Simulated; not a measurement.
# 2H-MoTe₂ 6 layers, 2H (AA'): electron bands

2H-MoTe₂ 6 layers, 2H (AA'), with a = 3.498 Å in the plane. These bands were computed with PBE (a plane-wave cutoff of 420 eV and 18 × 18 × 1 k-points). Zero is the top of the valence band.

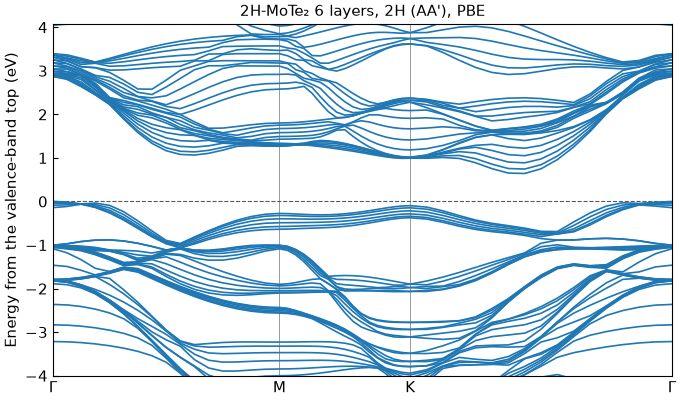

On the lines shown, the highest filled state is at Γ, the lowest empty one between K and Γ (about 44 % of the way from K). The gap between them is 0.64 eV and indirect; the smallest vertical gap is 1.09 eV, at K. Spin–orbit coupling is left out.

```
point  highest filled (eV)  lowest empty (eV)  difference (eV)
    Γ                 0.00               2.87             2.87
    M                −0.27               1.27             1.54
    K                −0.10               0.99             1.09
```

Measured cost: 6.8 min on 4 threads of Arm Neoverse V1, shared host (SCF, bands and DOS, PBE-D3(BJ), Te2Mo, 18 atoms, k-mesh 18×18×1, cutoff 420 eV).
